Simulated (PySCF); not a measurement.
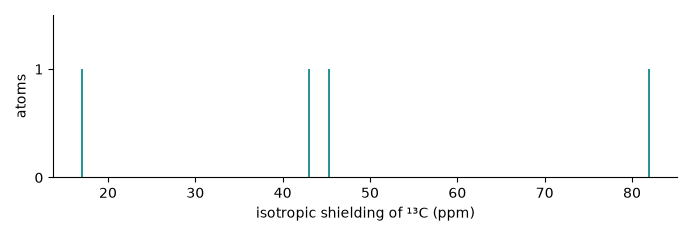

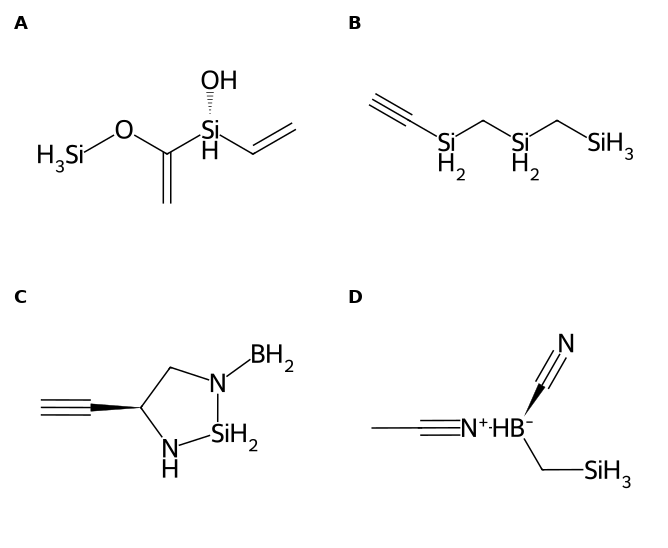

The sticks are computed shieldings of one of the molecules, for one fixed geometry (GFN2-xTB) with near-equal lines merged to their mean. Low shielding means a high chemical shift. Method: GIAO PBE0/pcSseg-1 NMR shielding, non-relativistic, gas phase (PySCF 2.14.0).

### Which molecule gives this pattern?

A, `C=C[Si@@H](O)C(=C)O[SiH3]`. Its 4 C atoms give lines at 17.0, 43.0, 45.4, 81.9 ppm.

The geometry is semi-empirical. Around B, Si such bond lengths and angles can be off by a tenth of an ångström or more and by several degrees, and values that hang on the shape move with them.

Timing: 4 timed runs behind this (PBE0/pcSseg-1 NMR shielding; inputs of 17 to 19 atoms) took 35 to 48 s of wall time each, on one thread of Arm Neoverse V1. The hosts were shared with other jobs.
